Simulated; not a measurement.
# Band structure of honeycomb SnS bilayer

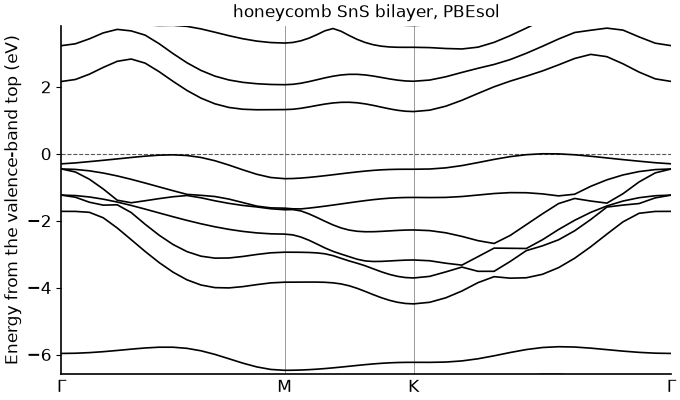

Honeycomb SnS bilayer, with a = 3.626 Å in the plane. The plot shows bands computed with PBEsol (a plane-wave cutoff of 420 eV and 12 × 12 × 1 k-points). Zero is the top of the valence band.

On the lines shown, the highest filled state is between Γ and K (about 50 % of the way from Γ), the lowest empty one at K. That makes an indirect gap of 1.26 eV. Vertical transitions start at 1.70 eV, between M and Γ (about 31 % of the way from M). The uppermost set of filled bands, six in number, spans 4.5 eV on these lines. Gaps from PBEsol tend to fall short of measured ones, often by a third or more. Spin–orbit coupling is left out.

| point | highest filled (eV) | lowest empty (eV) | difference (eV) |
| --- | --- | --- | --- |
| Γ | −0.30 | 2.16 | 2.46 |
| M | −0.74 | 1.32 | 2.07 |
| K | −0.46 | 1.26 | 1.72 |

Measured cost: 14 s on 4 threads of Arm Neoverse V2, shared host (SCF, bands and DOS, PBEsol-D3(BJ), SnS, 4 atoms, k-mesh 12×12×1, cutoff 420 eV).
